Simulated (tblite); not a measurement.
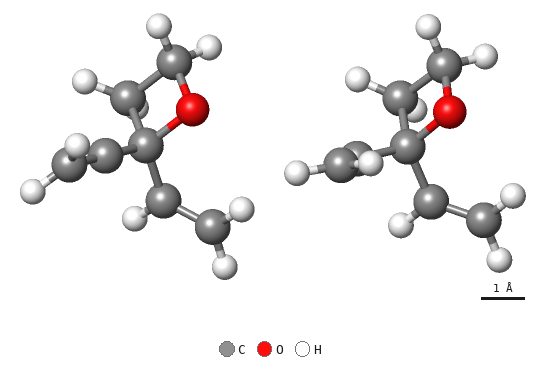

Two geometries of C$_{7}$H$_{9}$O (multiplicity 2), drawn at one scale. One is the start of a relaxation, the other its converged end. Style: ball-and-stick. Shown from a free direction.

The calculation used GFN2-xTB geometry optimisation, gas phase (tblite). 

**Which of the two is the end point?**

The right one is the relaxed one. An H atom moves most after the best rigid fit: 0.71 Å. Largest moves by element: H 0.71 Å, C 0.53 Å, O 0.35 Å. Near-neighbour distances that change, for instance: C–O 1.451 → 1.424 Å, C–C 1.317 → 1.293 Å, C–C 1.341 → 1.318 Å, C–C 1.437 → 1.458 Å. Bond angles that change, for instance: C–C–C 178.5° → 141.4°, H–C–H 119.4° → 114.5°, C–C–H 117.5° → 113.7°. Among other motions, torsion angles change about C–C by about 20°. Over 93 geometry steps the energy falls by 25.8 kJ/mol.

The GFN2-xTB geometry optimisation behind this (17 atoms in its input) took 0.45 s of wall time on one thread of Arm Neoverse V2, with a peak memory of 0.18 GiB. The host was shared, so the time is rough.
